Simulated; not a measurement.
## B on Rh(111), ontop start, 2x2 cell: photoemission fingerprints

Wanted: core-level shifts and unfolded surface bands for B on Rh(111), ontop start, 2x2 cell.

Calculated with an electronic-structure code; DFT, PBE, plane-wave PAW, scalar-relativistic; PAW set soft_1, in the first sound run; inputs show where later runs differ.

## (1) Set-up

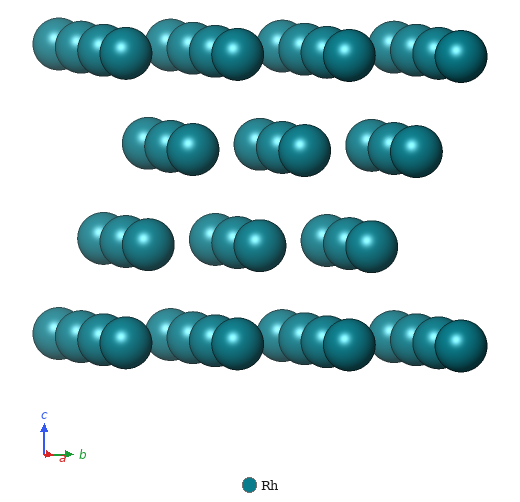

The starting structure, seen from the side, with the c axis up (rhodium blue). 3×3×1 cells are drawn. Some periodic images of atoms are drawn too.

The cell holds 4 atoms: 4 Rh. Cell: a = 2.708 Å, b = 2.708 Å, c = 21.634 Å, α = 90.0°, β = 90.0°, γ = 60.0°. It derives from Rh. Vacuum lies along c.

Structure file:

```cif
data_structure
_symmetry_space_group_name_H-M 'P 1'
_symmetry_Int_Tables_number 1
_cell_length_a 2.7082
_cell_length_b 2.7082
_cell_length_c 21.6338
_cell_angle_alpha 90.000
_cell_angle_beta 90.000
_cell_angle_gamma 60.000
_cell_volume 137.41
loop_
_atom_site_label
_atom_site_type_symbol
_atom_site_fract_x
_atom_site_fract_y
_atom_site_fract_z
_atom_site_occupancy
Rh1 Rh 0.00000 0.00000 0.65332 1
Rh2 Rh 0.66667 0.66667 0.55111 1
Rh3 Rh 0.33333 0.33333 0.44889 1
Rh4 Rh 0.00000 0.00000 0.34668 1
```

## (2) The clean face

The clean face is the reference for what the added atoms change.

Contents of input.yaml:

```yaml
crystal:
  lattice:
    - [2.7082189719, 0.0, 0.0]
    - [1.354109486, 2.3453864287, 0.0]
    - [0.0, 0.0, 21.633754593]
  atoms:
    - { symbol: Rh, position: [0.0, 0.0, 0.65331954] }
    - { symbol: Rh, position: [0.666666667, 0.666666667, 0.551106513] }
    - { symbol: Rh, position: [0.333333333, 0.333333333, 0.448893487] }
    - { symbol: Rh, position: [0.0, 0.0, 0.34668046] }
kpoints:
  mp_grid: { grid: [18, 18, 1] }
scf:
  occupations: { method: fermi_dirac, width: 0.05 }
  n_extra_bands: 12
hamiltonian:
  xc: pbe
  pseudopotentials: { kind: paw, paw: { folder: soft_1 } }
output:
  forces: true
  write_potential: true
  volumetric_format: []
  dos:
    projected: true
    de: 0.05
    e_range: [-30, 12]
    method: { smearing: { sigma: 0.1, scheme: gaussian } }
efield:
  axis: 3
  dipole_correction: true
relax:
  f_tol: 0.03
  max_steps: 50
  constraints: [{ sites: [2, 3] }]
```

On the command line:

```bash
$ dft run input.yaml --threads 8 --pin off --max-ram 40960MiB --backend cuda --events-out ev --progress --plain --runs-dir out
```

Numbers of over 12 decimals in the logs are rounded to 6 here.

Log:

```text
The last accepted step is kept in <dir> (removed where the run ends without a failure and the disk answers)
scf.n_extra_bands = 12 over 34 filled bands (N_el = 68.0): the run solves 46 bands
Engine: dft, aarch64-unknown-linux-gnu
Pseudopotentials: kind: paw
Pseudopotential: Rh, paw, valence charge 17, recommended cutoff 420 eV (normal), soft_1/Rh.paw
Functional definition: PBE
  parameter kappa = 0.804
  parameter beta = 0.066725
  exchange = pbe_x(kappa = kappa, mu = beta*pi^2/3)
  correlation = pbe_c(beta = beta)
[...]
Crystal: 4 atoms, lattice volume = 137.414 Å³
Basis set: ecut = 420 eV, 2719 PW (Γ), exchange–correlation on 40×40×300 points (8 copies of the dense FFT grid, shifted against one another)
Bands: 46, of which v1, the nominal top of the filled ones, is band 34 counted from 1 (33 counted from 0)
Symmetry: 6 space group operations
k-points: 37 of 324 (time reversal used)
Non-local potential: Rh, projectors of the file, l = 0: 3, l = 1: 2, l = 2: 2, l = 3: 1
PAW form: soft (Blöchl's): semilocal exchange-correlation on the pseudo side does not see the compensation charge
PAW one-centre angular grid: Rh, 590 points (default); XC on 64 Gauss nodes
Initial density: superposition of atomic densities (neutral atoms: chi_scale 0, normalization atom)
Initial wavefunctions: pseudopotential atomic-orbital guess
[...]
Functional: x = pbe(κ = 0.804, μ = 0.219515), c = pbe(β = 0.066725)
SCF iter   1: F=—  HF=-25611.892623 eV  |F-HF|=—  |Δ(HF+E_count)|=         —  Δρ=6.58e-2  dr2=6.13e0  ethr=3.10e-3  p=0.000 e·Å  D=1.47e-13 V/Å  ΔV_dip=-0.00 eV  dr2_dipole=9.30e-7  V_vac-E_F(+/−)=5.75/5.75 eV  ⟨swp⟩=8.2  Hψ=7797  notcnv=0  defer=38
efield: sawtooth ramp at fractional position 0.9500 (placed from the atoms, in the widest stretch of the axis that holds none; the zero of the levels goes with the place), width 0.1000; the density the first Hamiltonian is built on has a dipole p = 0.000 e·Å; the dipole correction subtracts the counter field D = 1.47e-13 V/Å, which shifts the + side's vacuum level by -0.00 eV against the − side's; the planar-averaged density in the ramp window peaks in size at 3.0e-5 e/Å³
preconditioner: auto → LDOS  [metal: Δε(μ)=0.006 eV  Ē_g=8.371 eV  σ=0.050 eV  W_gap=0.03  n_scr=16 (ndim 8)  ℏωp=19.0 eV  f_vac=0.530  D(μ)=6.37/eV (n_scr^D=60)  β→1.0]
SCF iter   2: F=—  HF=-25612.843667 eV  |F-HF|=—  |Δ(HF+E_count)|=   9.51e-1  Δρ=7.87e-2  dr2=9.66e0  ethr=3.10e-3  p=-0.000 e·Å  D=-1.90e-5 V/Å  ΔV_dip=0.00 eV  dr2_dipole=2.50e-7  V_vac-E_F(+/−)=5.30/5.30 eV  ⟨swp⟩=3.1  Hψ=4559  notcnv=0  defer=108
[...]
SCF iter   9: F=-25610.123454 eV  HF=-25610.123454 eV  |F-HF|=5.70e-8  |Δ(HF+E_count)|=   2.64e-6  Δρ=2.18e-5  dr2=4.57e-7  ethr=2.38e-8  p=0.000 e·Å  D=1.35e-7 V/Å  ΔV_dip=-0.00 eV  dr2_dipole=6.70e-12  V_vac-E_F(+/−)=5.17/5.17 eV  ⟨swp⟩=13.8  Hψ=15849  notcnv=0
SCF 1 converged in 9 iterations: F = -25610.123454 eV  dr2 = 4.57e-7
  greatest PAW one-centre occupation: 1.000 electrons in one spin orbital (limit 2), on the Rh atom at site 1 (counted from 0), in its partial waves of l = 0
relax step   1: F+E_penalty+E_count = -25610.12345424 eV  Δ(F+E_penalty+E_count) = +0.000e0 eV  max|allowed force component| = 2.529e-1 eV/Å  Δτ_max = 0.0000 Å  (9 SCF iters, dr2 threshold 2.25e-5 eV, accepted)
[...]
iter 1 solved again at ethr=2.45e-3 eV; its pass at ethr=3.10e-3 eV (dr2=1.66e0 eV) is discarded
SCF iter   1: F=—  HF=-25610.154913 eV  |F-HF|=—  |Δ(HF+E_count)|=         —  Δρ=1.33e-2  dr2=1.59e0  ethr=2.45e-3  p=0.000 e·Å  D=8.54e-7 V/Å  ΔV_dip=-0.00 eV  dr2_dipole=6.54e-1  V_vac-E_F(+/−)=5.15/5.15 eV  ⟨swp⟩=1.0  Hψ=6406  notcnv=0  defer=51
efield: sawtooth ramp at fractional position 0.9500 (handed on by an earlier solve), width 0.1000; the density the first Hamiltonian is built on has a dipole p = 0.000 e·Å; the dipole correction subtracts the counter field D = 8.54e-7 V/Å, which shifts the + side's vacuum level by -0.00 eV against the − side's; the planar-averaged density in the ramp window peaks in size at 3.4e-5 e/Å³
preconditioner: auto → LDOS  [metal: Δε(μ)=0.018 eV  Ē_g=8.266 eV  σ=0.050 eV  W_gap=0.09  n_scr=16 (ndim 8)  ℏωp=19.0 eV  f_vac=0.540  D(μ)=6.58/eV (n_scr^D=74)  β→1.0]
[...]
SCF 2 converged in 7 iterations: F = -25610.129368 eV  dr2 = 1.04e-6
[...]
relax step   2: F+E_penalty+E_count = -25610.12936807 eV  Δ(F+E_penalty+E_count) = -5.914e-3 eV  max|allowed force component| = 2.348e-1 eV/Å  Δτ_max = 0.1274 Å  (7 SCF iters, dr2 threshold 4.00e-6 eV, accepted)
[...]
SCF 3 converged in 6 iterations: F = -25610.135335 eV  dr2 = 1.58e-6
relax step   3: F+E_penalty+E_count = -25610.13533461 eV  Δ(F+E_penalty+E_count) = -5.967e-3 eV  max|allowed force component| = 1.188e-2 eV/Å  Δτ_max = 0.0500 Å  (6 SCF iters, dr2 threshold 3.45e-6 eV, accepted)
[...]
SCF 4 converged in 4 iterations: F = -25610.135336 eV  dr2 = 2.95e-8
relax step   4: F+E_penalty+E_count = -25610.13533611 eV  Δ(F+E_penalty+E_count) = -1.498e-6 eV  max|allowed force component| = 1.173e-2 eV/Å  Δτ_max = 0.0000 Å  (4 SCF iters, accepted)
[...]
SCF converged after 4 iterations
Free energy (F): -25610.135336 eV
Harris-Foulkes:  -25610.135336 eV  (|F-HF|=1.17e-8)
Internal energy: -25610.080367 eV  (E = F + TS)
E sigma→0 (E₀):  -25610.107851 eV
Entropy (-TS):   -0.054969 eV (-13.742 meV/atom)
Fermi energy:    5.899022 eV
Dipole field:    D = 0.000626 V/Å  (p = 0.000475 e·Å, saw-weighted, corrected)
Work function:   Φ+ = 5.1427 eV   Φ− = 5.1562 eV
Levels:          The Fermi level and band energies are counted from a zero that moves with the ramp; work functions are not
--- Per-component energies (eV) ---
  E_band       = -1443.497681
  E_kinetic    = 2143.727288
  E_local      = -92879.244346  (includes V_loc(G=0)·N_el)
  E_nonlocal   = 1195.198434
  E_hartree    = 45130.553909
  E_xc         = -803.740651
  E_vxc        = -1008.143247  (∫ρ·V_xc dr)
  E_paw        = -14413.661693  (= ΣΔE_a)
  E_vpaw       = -1156.132639  (= ΣTr[D̂ρ^β])
  E_aug_tail   = 0.000319  (compensation charges beyond the density's cutoff)
  E_efield     = 0.000000  (sawtooth field / dipole correction)
  E_vefield    = 0.001324  (∫n·V_field dr)
  E_ewald      = 34017.086372
  E_smearing   = -0.054969  (= −TS)
  E_closure    = 0.000000  (closes the sum)
  Σ components = -25610.135336   (vs F -25610.135336, Δ=0.00e0)
--- Forces (eV/Å), atoms counted from 1 ---
  atom   1  Rh     0.00000000    -0.00000000     0.01172515
  atom   2  Rh    -0.00000000     0.00000000    -0.00649934
  atom   3  Rh     0.00000000    -0.00000000    -0.21231914
  atom   4  Rh    -0.00000000     0.00000000     0.20714715
  max |Σ_I F_I| component: 5.38e-5 eV/Å
--- Band table (eV; the first three rows and the last of 37) ---
  k-point 0: bands = [... 30 lower, 4.0252, 4.8633, 4.8633, 5.1747, 5.1747, 5.8820, 5.8820, 6.0542, ... 8 higher]
  k-point 1: bands = [... 30 lower, 3.9204, 4.8019, 4.8029, 5.1970, 5.2512, 5.4379, 5.8574, 5.8800, ... 8 higher]
  k-point 2: bands = [... 30 lower, 3.8693, 4.6714, 4.7006, 4.8688, 5.1499, 5.2193, 5.8607, 5.8751, ... 8 higher]
  k-point 36: bands = [... 30 lower, 4.8566, 4.8863, 5.7049, 6.0580, 6.1191, 6.1247, 12.6749, 12.8717, ... 8 higher]
--- Relaxed structure (4 steps of the walk, 4 accepted, 0 SCFs on fresh bases) ---
  F+E_penalty+E_count = -25610.13533611 eV   max|allowed force component| = 1.173e-2 eV/Å
  atoms:
    - { symbol: Rh, position: [6.103106775436686e-19, -1.2206213550873377e-18, 0.649744] }
    - { symbol: Rh, position: [0.666667, 0.666667, 0.548935] }
    - { symbol: Rh, position: [0.333333, 0.333333, 0.448893] }
    - { symbol: Rh, position: [0.0, 0.0, 0.346680] }
```

Run time: 3.5 s. Hardware: 1 × NVIDIA GB200 with 8 threads of Arm Neoverse V2, shared host; peak memory 1.2 GiB.

Relaxation path:

```
step  energy less that of the first step (eV)  largest force component (eV/Å)
   1                                   0.0000                          0.2529
   2                                  -0.0059                          0.2348
   3                                  -0.0119                          0.0119
   4                                  -0.0119                          0.0117
```

Forces are held to the 6 operations that the run works with; a distortion that breaks them can't arise in this run.

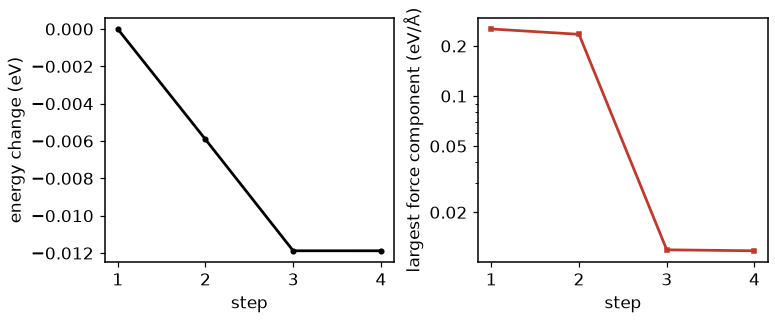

Energy and largest force along the relaxation.

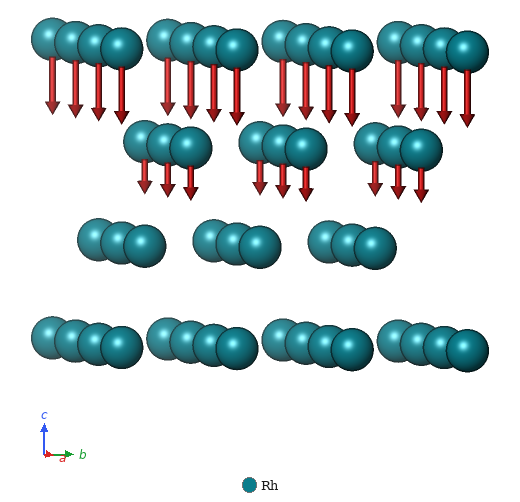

Displacements in the relaxation, exaggerated; the longest in the cell stands for 0.08 Å. 3×3×1 cells are drawn. Some periodic images of atoms are drawn too.

The atoms that moved most (Å):

| atom | dx | dy | dz | length |
| --- | --- | --- | --- | --- |
| Rh1 | 0.000 | 0.000 | -0.077 | 0.077 |
| Rh2 | 0.000 | 0.000 | -0.047 | 0.047 |

The relaxed structure:

```cif
data_structure
_symmetry_space_group_name_H-M 'P 1'
_symmetry_Int_Tables_number 1
_cell_length_a 2.7082
_cell_length_b 2.7082
_cell_length_c 21.6338
_cell_angle_alpha 90.000
_cell_angle_beta 90.000
_cell_angle_gamma 60.000
_cell_volume 137.41
loop_
_atom_site_label
_atom_site_type_symbol
_atom_site_fract_x
_atom_site_fract_y
_atom_site_fract_z
_atom_site_occupancy
Rh1 Rh 0.00000 0.00000 0.64974 1
Rh2 Rh 0.66667 0.66667 0.54893 1
Rh3 Rh 0.33333 0.33333 0.44889 1
Rh4 Rh 0.00000 0.00000 0.34668 1
```

Numbers from this step:

```yaml
free_energy: -25610.1353 eV
energy_at_zero_smearing: -25610.1079 eV
smearing_term_ts: 0.05497 eV
fermi_energy: 5.899 eV
symmetry_operations: 6
zero_of_energy: Fermi level
share_of_occupied_states_in_no_projected_shell: 0.0113 of the occupied states in the window
dos_at_the_fermi_level: 6.622 states/eV/cell
work_function_upper_face: 5.143 eV
work_function_lower_face: 5.157 eV
```

The planar mean, electrostatic potential oscillates, so the rows of the table below give means over windows of 1 Å about each position, cut where the curve ends. Its maxima inside the range that stand out by 2 % of the span (Å: eV): 8.7: -0.484, 10.8: -1.07, 13.0: -0.673. Its minima: 7.5: -23.7, 9.7: -23.9, 11.8: -23.9, 14.0: -23.5.

From the Fermi level. Table of planar mean, electrostatic potential by z; means over each step:

| z (Å) | planar mean, electrostatic potential (eV) |
| --- | --- |
| 0 | 5.15 |
| 1 | 5.16 |
| 2 | 5.16 |
| 3 | 5.16 |
| 4 | 5.15 |
| 5 | 5.05 |
| 6 | 3.60 |
| 7 | -12.8 |
| 8 | -13.1 |
| 9 | -8.71 |
| 10 | -17.8 |
| 11 | -6.30 |
| 12 | -19.8 |
| 13 | -4.54 |
| 14 | -19.8 |
| 15 | -2.61 |
| 16 | 4.66 |
| 17 | 5.11 |
| 18 | 5.14 |
| 19 | 5.14 |
| 20 | 5.14 |
| 21 | 5.15 |

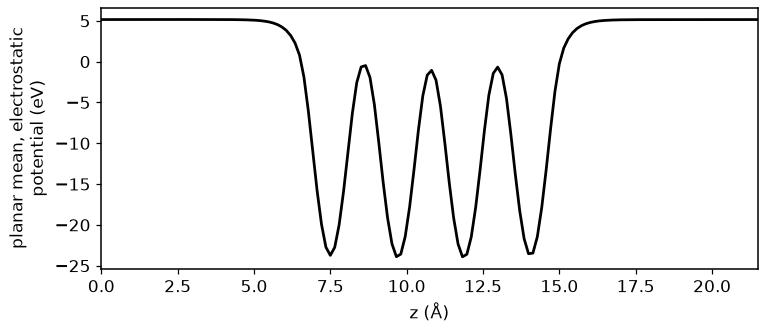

Planar mean, electrostatic potential against z.

Recipe: projected DOS times atomic cross section and asymmetry factor (unpolarised light, 60° from the beam), occupied states only, Fermi edge at 300 K, a Lorentzian width of 0.2 eV growing by 0.03 eV per eV of binding energy, and a resolution of 0.2 eV. Each atom is damped by exp[−depth/(λ cos θ)], θ = 0° from the normal, λ from the universal curve. Curves are cut 10 eV under the photon energy, above any shell that the free atom's threshold puts out of reach, or at the lower edge of the window: 9.1 eV at 21.2 eV, 9.1 eV at 40.8 eV, 9.1 eV at 1486.7 eV and 9.1 eV at 8047.8 eV. Matrix elements of the solid and inelastic losses aren't modelled, nor non-dipole terms, which matter above 3 keV.

Share of each shell in the spectrum's area (%), by photon energy:

```csv
shell,21.2 eV,40.8 eV,1486.7 eV,8047.8 eV
Rh 5s,0.1,0.1,1.6,14.6
Rh 4d,99.9,99.9,98.3,85.0
```

At the Fermi level the DOS is 6.62 states/eV a cell, and on the broadened curves Rh 4d holds 93 % of the total there.

[end of part 1 of 4]

[Logs are printed without paths, hosts, clocks, repeated set-up lines and the standing remarks that a program may print on its own settings, such as how far it seeks lower states.]

[Hosts, paths, dates, database ids (printed as entryN), source tags and the programs' standing remarks are cut or masked in the printed files.]

[Maps of the electrostatic potential energy from the program leave out the sawtooth potential of an applied field or a dipole correction, so their vacuum need not be flat; work functions include it.]
